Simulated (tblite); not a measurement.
## Geometry relaxation, with input and output: C4H12OSi2 (part 1 of 4)

C4H12OSi2, computed with GFN2-xTB geometry optimisation, gas phase (tblite 0.8.0).

It belongs to a series of runs on one base structure; here: H on Si replaced by C2H5.

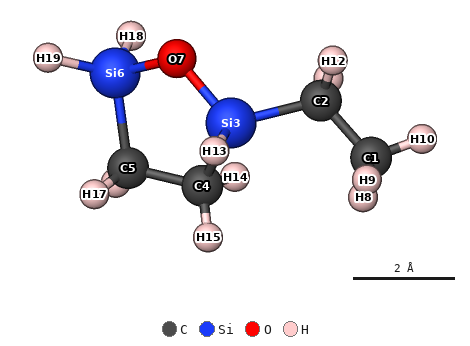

*The input geometry (ball-and-stick view, seen at a tilt; atoms are numbered from 1 in the order of the input).*

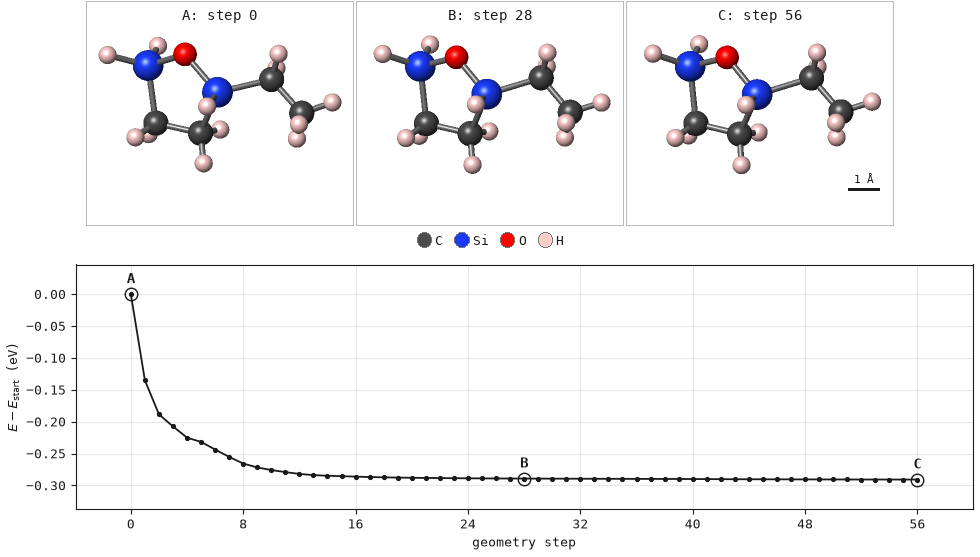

*Frames of the relaxation (ball-and-stick view, seen at a tilt) above the curves, on which the letters mark them (steps are counted from 0).*

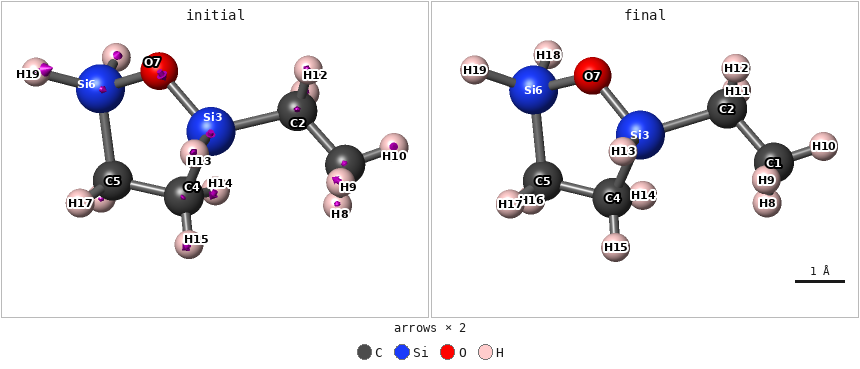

*Before (left) and after (right) the relaxation, at one scale (ball-and-stick view, seen at a tilt). The pink arrows give the displacements, magnified 2 times.*

The largest move after the best rigid fit is that of H19, 0.25 Å. By element the largest moves are H 0.25 Å, O 0.14 Å, Si 0.10 Å, C 0.06 Å. Among the contacts that change: Si3–O7 1.712 → 1.643 Å, Si3–C4 1.974 → 1.909 Å, C2–Si3 1.855 → 1.892 Å, C4–C5 1.560 → 1.536 Å. Among the angles that change: C2–Si3–C4 110.7° → 115.4°, C2–Si3–O7 114.1° → 109.4°, O7–Si6–H19 111.3° → 106.7°. After 56 geometry steps the energy has fallen by 0.291 eV. Largest force component: 2.2 eV/Å at the start, 0.008 eV/Å at the end. (Atoms are counted from 1 in the order of the input.)

The input and output of the run follow.

## Input file
```
{"job": {"kind": "relax", "xc": "GFN2-xTB", "basis": "xTB"}, "charge": 0, "multiplicity": 1}
C      2.903800     0.098300    -0.346000
C      1.843500     0.096600     0.751300
Si     0.237500    -0.732500     0.335000
C     -0.707800     0.251700    -1.091700
C     -2.233100     0.133900    -0.787700
Si    -2.477400     0.038700     1.122300
O     -0.952000    -0.604100     1.559300
H      2.543900     0.642800    -1.226300
H      3.167000    -0.919500    -0.650500
H      3.802900     0.596300     0.007500
H      1.645700     1.125300     1.060200
H      2.268000    -0.414000     1.639700
H      0.378300    -2.149200    -0.049000
H     -0.382300     1.289900    -1.025900
H     -0.451800    -0.143100    -2.067400
H     -2.787100     0.976800    -1.213900
H     -2.623100    -0.792700    -1.216200
H     -2.612400     1.395200     1.696100
H     -3.573600    -0.881000     1.495800
```

The first line tells a small driver script what to run in tblite; the rest is the geometry in Å.

Command:
```bash
OMP_NUM_THREADS=1 python <driver script> task.json out
```

## Log
```
step      E/eV     max force
  0    -606.37775    2.207
  1    -606.51278    0.993
  2    -606.56625    0.470
  3    -606.58517    0.456
  4    -606.60283    0.265
  5    -606.60947    0.201
  6    -606.62138    0.249
  7    -606.63299    0.358
  8    -606.64338    0.321
  9    -606.64951    0.164
 10    -606.65358    0.146
 11    -606.65681    0.115
 12    -606.65968    0.126
 13    -606.66152    0.091
 14    -606.66253    0.063
 15    -606.66322    0.060
 16    -606.66391    0.049
 17    -606.66456    0.058
 18    -606.66505    0.048
 19    -606.66541    0.040
 20    -606.66570    0.037
 21    -606.66597    0.035
 22    -606.66620    0.033
 23    -606.66639    0.035
 24    -606.66655    0.031
 25    -606.66668    0.024
 26    -606.66679    0.021
 27    -606.66688    0.024
 28    -606.66695    0.024
 29    -606.66702    0.022
 30    -606.66709    0.025
 31    -606.66716    0.021
 32    -606.66723    0.024
 33    -606.66729    0.020
 34    -606.66735    0.017
 35    -606.66739    0.015
 36    -606.66744    0.019
 37    -606.66750    0.018
 38    -606.66755    0.019
 39    -606.66761    0.020
 40    -606.66769    0.023
 41    -606.66779    0.031
 42    -606.66791    0.031
 43    -606.66800    0.021
 44    -606.66805    0.016
 45    -606.66809    0.015
 46    -606.66814    0.023
 47    -606.66820    0.023
 48    -606.66827    0.019
 49    -606.66832    0.015
 50    -606.66836    0.016
 51    -606.66839    0.017
 52    -606.66843    0.015
 53    -606.66846    0.011
 54    -606.66848    0.010
 55    -606.66849    0.010
 56    -606.66851    0.009
```

## Trajectory as extended XYZ (Å, eV, eV/Å), 43 of the 57 frames kept, from step=0 to step=56
```
19
Properties=species:S:1:pos:R:3:forces:R:3 step=0 energy=-606.37775
C     2.9038    0.0983   -0.3460   -0.2360  -0.0010  -0.2240
C     1.8435    0.0966    0.7513    0.8540   0.0360   0.8990
Si    0.2375   -0.7325    0.3350   -2.1720   0.0720  -0.3840
C    -0.7078    0.2517   -1.0917   -0.1530  -0.7100   1.2320
C    -2.2331    0.1339   -0.7877    0.5520   0.1670   0.3210
Si   -2.4774    0.0387    1.1223    1.1220  -0.3460  -0.0090
O    -0.9520   -0.6041    1.5593   -0.3490   0.4650  -1.4100
H     2.5439    0.6428   -1.2263    0.0630  -0.1980   0.1770
H     3.1670   -0.9195   -0.6505   -0.1150   0.2300   0.0790
H     3.8029    0.5963    0.0075    0.0680  -0.0240  -0.0050
H     1.6457    1.1253    1.0602    0.0950   0.0140   0.0120
H     2.2680   -0.4140    1.6397   -0.1130   0.3010  -0.3440
H     0.3783   -2.1492   -0.0490   -0.0470   0.1050   0.2170
H    -0.3823    1.2899   -1.0259   -0.1690   0.0140  -0.1860
H    -0.4518   -0.1431   -2.0674   -0.1110   0.1260  -0.1830
H    -2.7871    0.9768   -1.2139    0.1070  -0.2470  -0.1000
H    -2.6231   -0.7927   -1.2162    0.0810   0.1820  -0.1330
H    -2.6124    1.3952    1.6961    0.0970  -0.3470   0.0210
H    -3.5736   -0.8810    1.4958    0.4260   0.1620   0.0220
19
Properties=species:S:1:pos:R:3:forces:R:3 step=1 energy=-606.51278
C     2.9005    0.0982   -0.3492   -0.0250   0.0320   0.1230
C     1.8557    0.0972    0.7641   -0.2000  -0.0770   0.0990
Si    0.2065   -0.7314    0.3295   -0.6900   0.1880  -0.2050
C    -0.7099    0.2415   -1.0741    0.0360  -0.2870   0.3540
C    -2.2252    0.1363   -0.7831    0.1600   0.0090   0.2130
Si   -2.4614    0.0337    1.1222    0.5350  -0.1390  -0.0250
O    -0.9569   -0.5975    1.5391   -0.3020   0.2960  -0.8980
H     2.5448    0.6400   -1.2237   -0.0430  -0.0910   0.0370
H     3.1654   -0.9162   -0.6493   -0.1020   0.1140   0.0400
H     3.8039    0.5960    0.0074   -0.0090  -0.0670  -0.0770
H     1.6471    1.1255    1.0603    0.1200   0.0540   0.0600
H     2.2664   -0.4097    1.6348    0.1080   0.0490   0.0790
H     0.3776   -2.1477   -0.0459   -0.1020   0.1040   0.2090
H    -0.3847    1.2901   -1.0286   -0.1970  -0.2070  -0.1060
H    -0.4534   -0.1413   -2.0700   -0.1810   0.1930   0.1910
H    -2.7856    0.9733   -1.2153    0.1620  -0.2230  -0.0640
H    -2.6219   -0.7901   -1.2181    0.1270   0.2470  -0.0530
H    -2.6110    1.3902    1.6964    0.1280  -0.3630   0.0160
H    -3.5675   -0.8787    1.4961    0.4760   0.1670   0.0070
19
Properties=species:S:1:pos:R:3:forces:R:3 step=3 energy=-606.58517
C     2.8966    0.0994   -0.3444   -0.0980   0.0040   0.1190
C     1.8481    0.0945    0.7700   -0.2450  -0.0250  -0.0490
Si    0.1804   -0.7254    0.3188    0.4410   0.0050  -0.1170
C    -0.7105    0.2310   -1.0603   -0.0800   0.1140  -0.1890
C    -2.2181    0.1368   -0.7740   -0.0510  -0.0230  -0.0050
Si   -2.4424    0.0298    1.1196   -0.2310   0.1470  -0.1430
O    -0.9684   -0.5856    1.5013    0.0600  -0.0290  -0.0820
H     2.5427    0.6355   -1.2213   -0.0780  -0.0320   0.0180
H     3.1604   -0.9113   -0.6473   -0.0840  -0.0040   0.0340
H     3.8041    0.5933    0.0045   -0.0290  -0.0350  -0.0210
H     1.6527    1.1275    1.0632    0.0630   0.0110   0.0660
H     2.2703   -0.4071    1.6376    0.0180  -0.0040   0.0770
H     0.3720   -2.1423   -0.0353   -0.1350   0.0560   0.1780
H    -0.3939    1.2806   -1.0331   -0.1110  -0.0970  -0.0030
H    -0.4619   -0.1330   -2.0619   -0.1370   0.0580   0.0920
H    -2.7775    0.9632   -1.2185    0.1290  -0.0590  -0.0540
H    -2.6160   -0.7793   -1.2207    0.0750   0.0720  -0.0270
H    -2.6043    1.3729    1.6975    0.1360  -0.1970   0.0680
H    -3.5440   -0.8711    1.4967    0.3580   0.0410   0.0360
19
Properties=species:S:1:pos:R:3:forces:R:3 step=4 energy=-606.60283
C     2.8916    0.0998   -0.3396   -0.0650  -0.0160   0.0270
C     1.8393    0.0930    0.7715    0.0750   0.0560   0.0670
Si    0.1843   -0.7238    0.3113    0.2600   0.0300  -0.0390
C    -0.7136    0.2309   -1.0608   -0.0660   0.0520  -0.0730
C    -2.2169    0.1365   -0.7710   -0.0440   0.0050  -0.1150
Si   -2.4432    0.0330    1.1141   -0.0680   0.0880  -0.1430
O    -0.9702   -0.5825    1.4859    0.1280  -0.0680   0.0360
H     2.5397    0.6328   -1.2197   -0.0850  -0.0150   0.0310
H     3.1562   -0.9097   -0.6455   -0.0870  -0.0310   0.0460
H     3.8035    0.5915    0.0030   -0.0730  -0.0300   0.0120
H     1.6565    1.1284    1.0662    0.0050  -0.0050   0.0630
H     2.2718   -0.4060    1.6404   -0.0750   0.0150  -0.0040
H     0.3659   -2.1386   -0.0261   -0.1010  -0.0560   0.1270
H    -0.4005    1.2745   -1.0348   -0.0410   0.1110   0.0180
H    -0.4690   -0.1286   -2.0567   -0.0910  -0.0340  -0.1360
H    -2.7708    0.9580   -1.2212    0.0440   0.0680  -0.0870
H    -2.6118   -0.7736   -1.2225    0.0140  -0.0700  -0.0460
H    -2.5978    1.3608    1.7001    0.1070   0.0040   0.1310
H    -3.5248   -0.8672    1.4980    0.1640  -0.1040   0.0840
19
Properties=species:S:1:pos:R:3:forces:R:3 step=5 energy=-606.60947
C     2.8888    0.0997   -0.3374   -0.0330  -0.0170  -0.0150
C     1.8374    0.0935    0.7731    0.1600   0.0770   0.0840
Si    0.1894   -0.7225    0.3079    0.0790   0.0400  -0.0070
C    -0.7156    0.2316   -1.0620   -0.0090   0.0210  -0.0430
C    -2.2172    0.1364   -0.7718   -0.0300   0.0110  -0.1400
Si   -2.4440    0.0354    1.1099    0.0710   0.0250  -0.0920
O    -0.9690   -0.5823    1.4805    0.1020  -0.0430   0.0210
H     2.5372    0.6315   -1.2186   -0.0860  -0.0110   0.0370
H     3.1531   -0.9096   -0.6440   -0.0890  -0.0400   0.0490
H     3.8020    0.5903    0.0027   -0.0720  -0.0230   0.0200
H     1.6580    1.1286    1.0684   -0.0140   0.0130   0.0670
H     2.2712   -0.4054    1.6414   -0.0830   0.0080   0.0000
H     0.3620   -2.1383   -0.0207   -0.0780  -0.0880   0.1030
H    -0.4036    1.2742   -1.0352   -0.0250   0.1490   0.0150
H    -0.4731   -0.1275   -2.0571   -0.0760  -0.0430  -0.1800
H    -2.7677    0.9572   -1.2237    0.0050   0.1050  -0.1040
H    -2.6100   -0.7726   -1.2239   -0.0100  -0.1060  -0.0550
H    -2.5937    1.3566    1.7032    0.0950   0.0700   0.1440
H    -3.5152   -0.8676    1.4999    0.0930  -0.1500   0.0960
19
Properties=species:S:1:pos:R:3:forces:R:3 step=7 energy=-606.63299
C     2.8778    0.0983   -0.3309    0.0700  -0.0060  -0.0800
C     1.8391    0.1004    0.7829    0.0940   0.0460   0.0420
Si    0.2077   -0.7151    0.2954   -0.3570  -0.0070   0.0260
C    -0.7204    0.2353   -1.0710    0.1420  -0.0150  -0.0640
C    -2.2197    0.1369   -0.7846    0.0330   0.0240  -0.1190
Si   -2.4376    0.0437    1.0914    0.2630  -0.1150   0.1680
O    -0.9597   -0.5825    1.4600   -0.0020   0.0610   0.0060
H     2.5215    0.6263   -1.2119   -0.0770   0.0100   0.0230
H     3.1354   -0.9125   -0.6352   -0.0730  -0.0700   0.0380
H     3.7927    0.5848    0.0026    0.0220   0.0220   0.0110
H     1.6625    1.1322    1.0817   -0.0310   0.0920   0.0750
H     2.2647   -0.4039    1.6479   -0.0220  -0.0380   0.0760
H     0.3429   -2.1429    0.0065    0.0040  -0.0680   0.0340
H    -0.4172    1.2817   -1.0362    0.0060   0.0920  -0.0430
H    -0.4935   -0.1251   -2.0699    0.0090   0.0190  -0.1670
H    -2.7566    0.9618   -1.2411   -0.0860   0.0960  -0.1270
H    -2.6046   -0.7761   -1.2334   -0.0630  -0.0910  -0.0650
H    -2.5716    1.3461    1.7246    0.0720   0.1180   0.0910
H    -3.4731   -0.8800    1.5137   -0.0050  -0.1690   0.0740
19
Properties=species:S:1:pos:R:3:forces:R:3 step=8 energy=-606.64338
C     2.8735    0.0973   -0.3292    0.0600   0.0010  -0.0390
C     1.8417    0.1053    0.7889   -0.0520  -0.0050   0.0100
Si    0.2115   -0.7114    0.2894   -0.3190  -0.0390   0.0030
C    -0.7198    0.2377   -1.0787    0.1100  -0.0080  -0.0910
C    -2.2208    0.1376   -0.7949    0.0410   0.0240  -0.0340
Si   -2.4293    0.0460    1.0853    0.1600  -0.1000   0.2130
O    -0.9539   -0.5818    1.4507   -0.0260   0.0840   0.0600
H     2.5108    0.6239   -1.2079   -0.0540   0.0150   0.0070
H     3.1239   -0.9160   -0.6295   -0.0540  -0.0640   0.0240
H     3.7880    0.5823    0.0028    0.0800   0.0360  -0.0140
H     1.6642    1.1363    1.0909   -0.0170   0.0790   0.0580
H     2.2604   -0.4042    1.6534    0.0040  -0.0380   0.0780
H     0.3325   -2.1473    0.0222    0.0340  -0.0130   0.0060
H    -0.4243    1.2883   -1.0376    0.0250   0.0110  -0.0830
H    -0.5043   -0.1235   -2.0812    0.0690   0.0690  -0.1180
H    -2.7527    0.9669   -1.2537   -0.0860   0.0140  -0.0980
H    -2.6032   -0.7806   -1.2402   -0.0580  -0.0070  -0.0460
H    -2.5576    1.3434    1.7387    0.0680   0.0560   0.0260
H    -3.4504   -0.8912    1.5231    0.0150  -0.1160   0.0370
19
Properties=species:S:1:pos:R:3:forces:R:3 step=9 energy=-606.64951
C     2.8721    0.0968   -0.3287    0.0150   0.0040   0.0190
C     1.8422    0.1080    0.7924   -0.1270  -0.0320  -0.0030
Si    0.2094   -0.7101    0.2862   -0.1590  -0.0350  -0.0200
C    -0.7178    0.2393   -1.0851    0.0310   0.0000  -0.0880
C    -2.2209    0.1385   -0.8015    0.0240   0.0190   0.0380
Si   -2.4229    0.0459    1.0855    0.0220  -0.0430   0.1470
O    -0.9505   -0.5803    1.4477   -0.0090   0.0710   0.1100
H     2.5038    0.6229   -1.2055   -0.0280   0.0070   0.0060
H     3.1165   -0.9194   -0.6258   -0.0390  -0.0370   0.0170
H     3.7868    0.5816    0.0027    0.0850   0.0260  -0.0370
H     1.6647    1.1399    1.0970   -0.0050   0.0280   0.0330
H     2.2579   -0.4050    1.6578   -0.0020  -0.0170   0.0410
H     0.3272   -2.1500    0.0310    0.0390   0.0200  -0.0080
H    -0.4275    1.2926   -1.0399    0.0390  -0.0410  -0.1030
H    -0.5089   -0.1215   -2.0901    0.1000   0.0930  -0.0780
H    -2.7522    0.9701   -1.2625   -0.0580  -0.0600  -0.0550
H    -2.6036   -0.7833   -1.2448   -0.0360   0.0670  -0.0180
H    -2.5485    1.3432    1.7471    0.0660   0.0000  -0.0150
H    -3.4375   -0.8998    1.5291    0.0420  -0.0710   0.0130
19
Properties=species:S:1:pos:R:3:forces:R:3 step=11 energy=-606.65681
C     2.8711    0.0964   -0.3271   -0.0580   0.0010   0.0680
C     1.8372    0.1089    0.7957   -0.0650  -0.0200  -0.0020
Si    0.2003   -0.7106    0.2827    0.0930   0.0160  -0.0110
C    -0.7153    0.2406   -1.0952   -0.0690  -0.0010  -0.0230
C    -2.2201    0.1404   -0.8051   -0.0160   0.0080   0.0680
Si   -2.4171    0.0439    1.0925   -0.0990   0.0380  -0.0430
O    -0.9468   -0.5755    1.4533    0.0470   0.0330   0.0930
H     2.4965    0.6224   -1.2028    0.0120  -0.0170   0.0290
H     3.1079   -0.9239   -0.6216   -0.0240   0.0310   0.0200
H     3.7898    0.5820    0.0003   -0.0010  -0.0260  -0.0510
H     1.6644    1.1435    1.1039   -0.0100  -0.0630  -0.0050
H     2.2545   -0.4063    1.6627   -0.0510   0.0160  -0.0340
H     0.3252   -2.1518    0.0376    0.0210   0.0280  -0.0170
H    -0.4273    1.2947   -1.0480    0.0500  -0.0520  -0.0900
H    -0.5065   -0.1148   -2.1033    0.0800   0.0750  -0.0240
H    -2.7553    0.9695   -1.2728   -0.0110  -0.0980   0.0230
H    -2.6062   -0.7820   -1.2494   -0.0030   0.0970   0.0280
H    -2.5369    1.3439    1.7536    0.0480  -0.0350  -0.0300
H    -3.4250   -0.9121    1.5353    0.0560  -0.0310   0.0010
19
Properties=species:S:1:pos:R:3:forces:R:3 step=12 energy=-606.65968
C     2.8693    0.0963   -0.3246   -0.0590  -0.0030   0.0470
C     1.8331    0.1087    0.7973    0.0060   0.0000  -0.0020
Si    0.1970   -0.7104    0.2808    0.1200   0.0360   0.0150
C    -0.7157    0.2408   -1.1001   -0.0560  -0.0060   0.0130
C    -2.2199    0.1416   -0.8048   -0.0180   0.0020   0.0370
Si   -2.4162    0.0436    1.0951   -0.0630   0.0330  -0.0890
O    -0.9444   -0.5720    1.4576    0.0490   0.0320   0.0340
H     2.4935    0.6216   -1.2007    0.0180  -0.0210   0.0340
H     3.1033   -0.9251   -0.6190   -0.0190   0.0440   0.0230
H     3.7914    0.5816   -0.0023   -0.0490  -0.0450  -0.0370
H     1.6641    1.1437    1.1070   -0.0270  -0.0680  -0.0110
H     2.2517   -0.4065    1.6642   -0.0680   0.0110  -0.0420
H     0.3249   -2.1517    0.0402    0.0120   0.0250  -0.0230
H    -0.4260    1.2940   -1.0542    0.0470  -0.0280  -0.0630
H    -0.5033   -0.1094   -2.1098    0.0450   0.0430   0.0010
H    -2.7570    0.9664   -1.2770   -0.0090  -0.0590   0.0480
H    -2.6075   -0.7786   -1.2508   -0.0020   0.0520   0.0390
H    -2.5304    1.3432    1.7557    0.0290  -0.0220  -0.0230
H    -3.4177   -0.9185    1.5380    0.0440  -0.0250   0.0000
19
Properties=species:S:1:pos:R:3:forces:R:3 step=13 energy=-606.66152
C     2.8667    0.0962   -0.3220   -0.0370  -0.0060   0.0110
C     1.8303    0.1087    0.7986    0.0430   0.0110  -0.0030
Si    0.1966   -0.7094    0.2794    0.0780   0.0360   0.0300
C    -0.7168    0.2409   -1.1034   -0.0120  -0.0060   0.0290
C    -2.2199    0.1424   -0.8041   -0.0050  -0.0020   0.0000
Si   -2.4159    0.0440    1.0950   -0.0050   0.0090  -0.0740
O    -0.9418   -0.5686    1.4599    0.0350   0.0390  -0.0190
H     2.4913    0.6205   -1.1985    0.0100  -0.0130   0.0240
H     3.0992   -0.9252   -0.6166   -0.0150   0.0300   0.0200
H     3.7913    0.5803   -0.0047   -0.0620  -0.0440  -0.0140
H     1.6634    1.1428    1.1093   -0.0410  -0.0420  -0.0070
H     2.2485   -0.4064    1.6648   -0.0640  -0.0060  -0.0230
H     0.3244   -2.1512    0.0423    0.0110   0.0250  -0.0280
H    -0.4246    1.2930   -1.0599    0.0390  -0.0050  -0.0360
H    -0.5008   -0.1048   -2.1145    0.0130   0.0110   0.0180
H    -2.7582    0.9633   -1.2795   -0.0210  -0.0070   0.0530
H    -2.6082   -0.7754   -1.2513   -0.0090  -0.0050   0.0380
H    -2.5247    1.3418    1.7573    0.0130  -0.0030  -0.0170
H    -3.4105   -0.9236    1.5403    0.0290  -0.0210  -0.0020
```

The GFN2-xTB geometry optimisation behind this (19 atoms in its input) took 0.73 s (wall time) on one thread of Arm Neoverse N1, with a peak memory of 0.18 GiB. The host was shared with other jobs.
